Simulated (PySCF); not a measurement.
**C₉H₅NO₃SW (WCp(NCS)(CO)3): density, localisation and related maps**

Input

```
{"job": {"kind": "uv", "xc": "B3LYP", "basis": "def2-SVPD", "ip": false, "nstates": 10}, "charge": 0, "multiplicity": 1}
W     -0.255904     0.014488    -0.406961
C     -1.129788     0.725069     1.605549
C      0.243621     1.116196     1.635048
C      1.023447    -0.068557     1.647161
C      0.163039    -1.192897     1.602471
C     -1.179266    -0.705769     1.583059
H     -1.986048     1.396069     1.652549
H      0.624343     2.135188     1.674867
H      2.111145    -0.105898     1.618353
H      0.470770    -2.237051     1.612146
H     -2.080100    -1.316914     1.609160
N      1.690670     0.003381    -1.155358
C      2.716380    -0.005300    -1.757703
S      4.113749    -0.017609    -2.524807
C     -0.290862     1.651626    -1.585480
O     -0.305344     2.615486    -2.201511
C     -2.152461     0.045361    -1.081602
O     -3.225909     0.060628    -1.489113
C     -0.326219    -1.579207    -1.644732
O     -0.362833    -2.520153    -2.293768
```

Run with:

```sh
OMP_NUM_THREADS=2 python probes_run.py task.json out
```

Geometry: PBE0-D3(BJ)/def2-SVP; core potentials replace the inner electrons of W.

Theory: B3LYP/def2-SVPD, SCF density, gas phase, scalar-relativistic core potentials on the heavy atoms in PySCF 2.14.0.

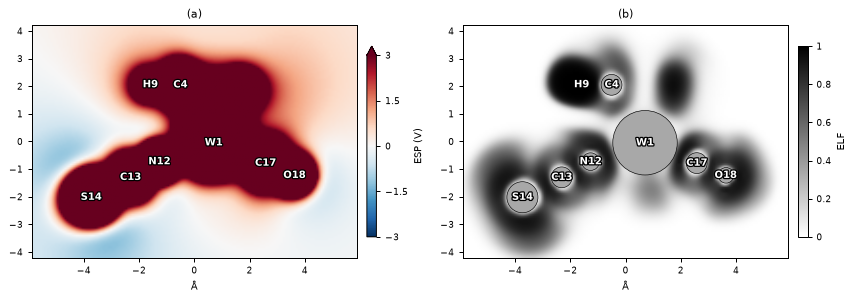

Figure 1. (a) molecular electrostatic potential; (b) ELF on the plane of atoms N12, W1 and C17. Grey discs cover the atomic cores in the ELF map.

> Describe what can be read from this map.

The section cuts through W, C, H, N, S and O sites.
C–O (1.15 Å): the ELF peaks at about 0.85 between the atoms (a multiple bond).
C–N (1.19 Å): the ELF peaks at about 0.85 between the atoms: a short, multiple covalent bond.
C–S (1.59 Å): the ELF peaks at about 0.90 between the atoms, as expected for localised, covalent bonding.
C–W (2.01 Å): the ELF peaks at about 0.90 in the valence shell of C, 0.6 Å from its nucleus, and is about 0.25 at the midpoint.
W–N (2.09 Å): the ELF peaks at about 0.90 in the valence shell of N, 0.6 Å from its nucleus, and is about 0.20 at the midpoint.
The ELF also peaks beside S14 and O18, away from the bonds: lone-pair regions.
In this plane, outside the dense part of the molecule, the potential is most negative (−1.2 V) near S14.

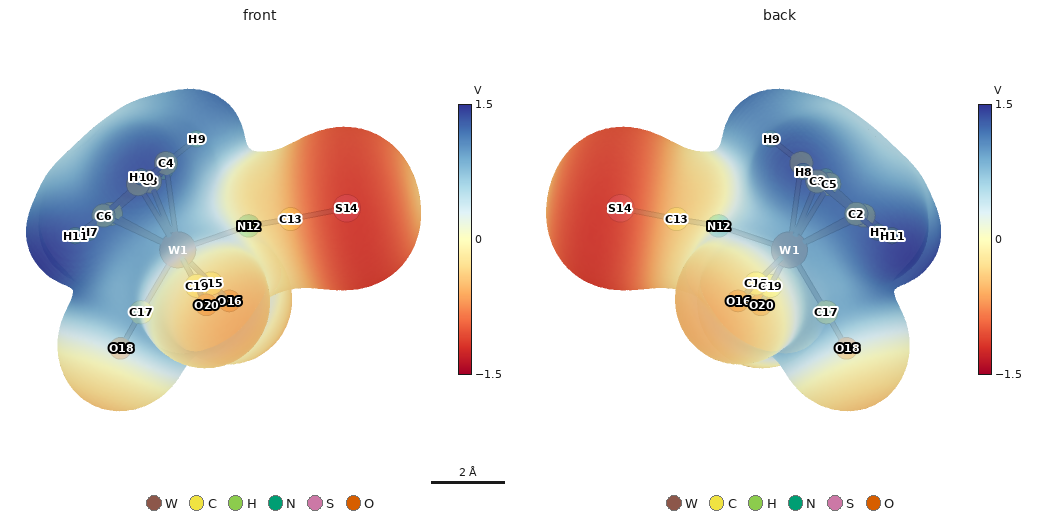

Figure 2. The molecular electrostatic potential painted on the density surface at 0.001 e/bohr³, seen from the front and from behind; the colour scale runs from red (negative) to blue (positive).

> Describe the electrostatic potential map.

The most negative region (about −1.2 V, or −28 kcal/mol for a unit charge) lies over S14, the most positive (about +1.5 V, or +35 kcal/mol for a unit charge) over H7 and H11.

> What dipole moment does the calculation give?

Its dipole moment is 7.57 D.

Time and hardware: the TDDFT B3LYP/def2-SVPD run behind this (20 atoms in its input) needed 1.8 min of wall time on 2 threads of Intel Xeon 6975P-C, with a peak memory of 2.7 GiB. The host was shared with other jobs, which can slow a run.
